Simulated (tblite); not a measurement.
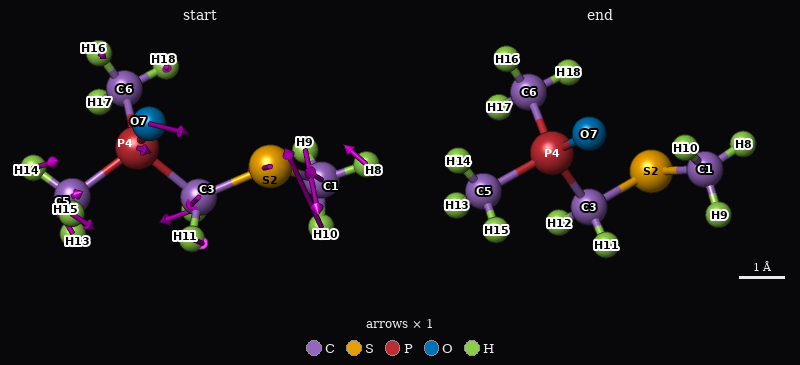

The structure of C$_{4}$H$_{11}$OPS before (left) and after (right) a relaxation, at one scale. The purple arrows give the displacements, at their true length.

The picture is a ball-and-stick view, seen at a tilt.

All numbers below come from tblite 0.8.0, GFN2-xTB geometry optimisation, gas phase. 

> What changed between the two?

The largest move after the best rigid fit is that of H10, 2.68 Å. By element the largest moves are H 2.68 Å, S 2.12 Å, O 1.02 Å, C 0.88 Å, P 0.38 Å. Near-neighbour distances that change, for instance: P4–O7 1.525 → 1.469 Å, P4–C6 1.784 → 1.827 Å, C1–H8 1.123 → 1.085 Å, C1–H9 1.118 → 1.087 Å. Among the angles between lasting bonds that change: C1–S2–C3 109.3° → 99.8°, C3–P4–C6 114.3° → 104.8°, C5–P4–O7 104.4° → 113.3°. Among other motions, groups turn about S2–C3 by about 150°, P4–C5 by about 30°, C3–P4 by about 20°. After 255 geometry steps the energy has fallen by 19.5 kcal/mol.
